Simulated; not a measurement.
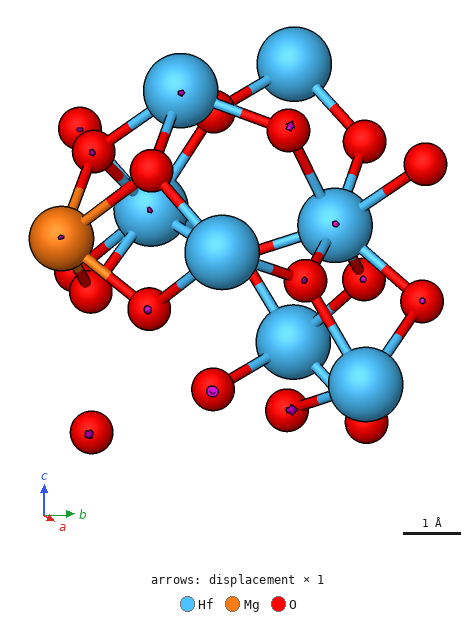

This is a relaxation of a defect cell of composition Hf$_{30}$MgO$_{64}$. The starting structure is drawn; purple arrows show the displacements, at their true length.

Style: ball-and-stick. Shown: the atoms within 4.2 Å of the atom that moves most (axes of the cell of the calculation (origin shifted)), slightly off an axis.

Level of theory: DFT, PBEsol, PAW, plane waves. Set-up: plane-wave cutoff 420 eV; k-point mesh 1 × 1 × 1; mesh shifted by (0.25, 0.25, 0.25); collinear spin; atoms relaxed in a fixed cell; force threshold 0.03 eV/Å; at most 80 steps.

Which element moves most?

Answer. Oxygen: up to 0.75 Å, against 0.12 Å for hafnium.

What did the optimiser do to the structure, and how much energy did it gain?

Answer. After 8 geometry steps the energy has fallen by 1.771 eV per cell of the calculation. The largest force component goes from 1.6 to 0.023 eV/Å. The atom that moves furthest is an O atom (0.75 Å roughly along +c). By element the largest moves are O 0.75 Å, Hf 0.12 Å, Mg 0.08 Å. The cell stays as it was. Near-neighbour distances that change, for instance: Hf–O 3.364 → 2.507 Å, Mg–O 2.185 → 2.089 Å, Mg–O 2.074 → 2.150 Å, Hf–O 2.131 → 2.200 Å. New bonds form, among them: Hf–O (3.36 → 2.51 Å). Among the angles between lasting bonds that change: Hf–O–Hf 129.5° → 141.8°, Hf–O–Hf 125.6° → 121.7°, Hf–O–Hf 127.6° → 131.0°.

Run time: the PBEsol relaxation behind this (95 atoms in its input) took 30 s of wall time on one NVIDIA GB300 GPU, with 8 threads of Arm Neoverse V2. Command: `dft run in.yaml --threads 8 --pin off --max-ram 118750MiB --runs-dir r --events-out ev --progress --plain --backend cuda --devices 0,`. The host was shared, and the program was a development build.
